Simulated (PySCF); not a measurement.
**Geometry relaxation, with input and output: GeH$_{2}$**

GeH$_{2}$, computed with RKS PBE0-D4/def2-TZVP, density fitting (PySCF 2.14.0).

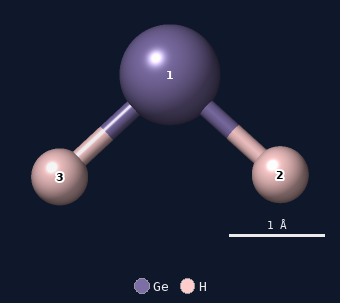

**Figure 1.** The starting structure (ball-and-stick view, seen on its broad side; atoms are numbered from 1 in the order of the input). Sticks mark near contacts.

**Input**
```python
import json, numpy as np
from pyscf import gto, scf, dft, mp, cc
EV, BOHR = 27.211386245988, 0.529177210903
mol = gto.M(atom="""
Ge -1.232167 0.913090 0.622208
H -2.124210 0.786112 -0.678464
H -0.571320 2.286390 0.199009
""", basis="def2-tzvp", charge=0, spin=0, max_memory=7225, verbose=0)
def mean_field(mol, dm=None):
    mf = dft.RKS(mol, xc="pbe0").density_fit()
    mf.conv_tol = 1e-9; mf.grids.level = 4
    mf.kernel(dm0=dm)
    if not mf.converged: mf = mf.newton().run(mf.mo_coeff, mf.mo_occ)
    assert mf.converged
    return mf
def d4(mol):
    from pyscf.dispersion.dftd4 import DFTD4Dispersion
    real = gto.M(atom=[(mol.atom_pure_symbol(i), mol.atom_coord(i)) for i in range(3)], unit='B', charge=mol.charge, spin=None, basis='def2-svp', verbose=0)
    r = DFTD4Dispersion(real, xc="pbe0", atm=True).get_dispersion(grad=True); return r["energy"], r["gradient"]
def energy_and_gradient(mol, dm=None):
    mf = mean_field(mol, dm); e, g = d4(mol)
    return mf, (mf.e_tot + e) * EV, (mf.nuc_grad_method().kernel()[:3] + g) * EV / BOHR
out = {}
# rational-function steps on a BFGS-updated Hessian; the first Hessian (eV/A^2) comes from GFN2-xTB
H = np.load("h0.npy"); x = mol.atom_coords(unit="A").ravel(); dm = old = None; trust = 0.2; steps = []
for it in range(90):
    mol.set_geom_(x.reshape(-1, 3), unit="A"); mf, e, g = energy_and_gradient(mol, dm); g = g.ravel(); dm = mf.make_rdm1()
    print(f"relax step {it + 1}: E = {e:.6f} eV, largest force component {abs(g).max():.4f} eV/A", flush=True); steps.append([e, x.reshape(-1, 3).tolist(), (-g).reshape(-1, 3).tolist()])
    if abs(g).max() < 0.008: out['converged'] = True; break
    if old is not None:
        s, z = x - old[0], g - old[1]
        if s @ z > 1e-8: H = H + np.outer(z, z) / (s @ z) - np.outer(H @ s, H @ s) / (s @ H @ s)
        trust = max(0.03, trust / 2) if e > old[2] + 1e-4 else min(0.35, trust * 1.3)
    w, V = np.linalg.eigh(H); w = np.maximum(abs(w), 0.08); f = V.T @ g; M = np.diag(np.append(w, 0.0)); M[-1, :-1] = M[:-1, -1] = f
    dx = V @ (-f / (w - np.linalg.eigvalsh(M)[0])); big = np.linalg.norm(dx.reshape(-1, 3), axis=1).max(); dx *= min(1, trust / big)
    old = (x, g, e); x = x + dx
out.update(energy=e, forces=steps[-1][2], positions=steps[-1][1], steps=steps)
out['s2'] = mf.spin_square()[0]; out['nelec'] = mol.nelec
print(f"Total energy {out['energy']:.6f} eV, <S^2> {out['s2']:.4f}")
json.dump(out, open("out.json", "w"), default=float)
```

Launch command:
```bash
OMP_NUM_THREADS=4 python run.py
```

**What the program printed**
```
relax step 1: E = -56541.881953 eV, largest force component 0.3810 eV/A
relax step 2: E = -56541.894526 eV, largest force component 0.0302 eV/A
relax step 3: E = -56541.894640 eV, largest force component 0.0026 eV/A
```

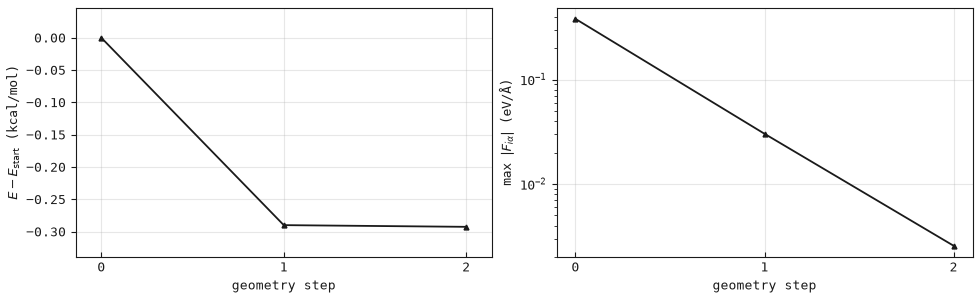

**Figure 2.** Progress of the relaxation, step by step (the first geometry is step 0 here and step 1 in the log).

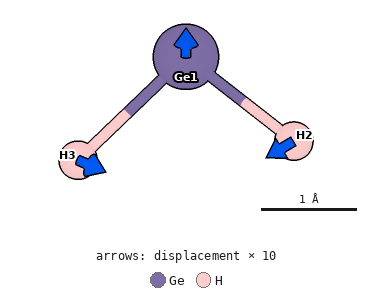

**Figure 3.** The starting structure with the displacements as blue arrows, magnified 10 times (ball-and-stick view, seen at a tilt). The two geometries are laid on each other by the best rigid fit. The largest moves after the best rigid fit, 0.036 Å, are those of H2 and H3. By element the largest moves are H 0.036 Å, Ge 0.034 Å. Distances before and after: Ge1–H2 1.582 → 1.595 Å. Among the angles that change: H2–Ge1–H3 94.9° → 90.7°. The energy falls by 0.29 kcal/mol in 2 geometry steps. Largest force component: 0.38 eV/Å at the start, 0.0026 eV/Å at the end. (Atoms are counted from 1 in the order of the input.)

```
Total energy -56541.894640 eV, <S^2> 0.0000
```

**Trajectory as extended XYZ (Å, eV, eV/Å), 3 frames, from step=1 to step=3**
```
3
Properties=species:S:1:pos:R:3:forces:R:3 step=1 energy=-56541.88195
Ge   -1.2322    0.9131    0.6222    0.0472  -0.2812   0.3810
H    -2.1242    0.7861   -0.6785   -0.0146   0.1474  -0.1833
H    -0.5713    2.2864    0.1990   -0.0327   0.1338  -0.1977
3
Properties=species:S:1:pos:R:3:forces:R:3 step=2 energy=-56541.89453
Ge   -1.2283    0.8912    0.6521   -0.0031   0.0233  -0.0302
H    -2.1026    0.8197   -0.6802   -0.0032  -0.0157   0.0119
H    -0.5966    2.2747    0.1708    0.0063  -0.0076   0.0184
3
Properties=species:S:1:pos:R:3:forces:R:3 step=3 energy=-56541.89464
Ge   -1.2288    0.8929    0.6494   -0.0007   0.0012  -0.0024
H    -2.1050    0.8165   -0.6807    0.0024   0.0011   0.0026
H    -0.5937    2.2761    0.1739   -0.0017  -0.0023  -0.0002
```

**Results in brief**

```csv
quantity,value
outcome,converged
total energy,−56541.8946 eV
largest force (length of the vector) at the end,0.004 eV/Å
hardware,"4 threads of AMD EPYC, 23 GiB of memory available, shared host"
wall time,3 s (CPU time 8.8 s)
peak memory,0.57 GiB
```
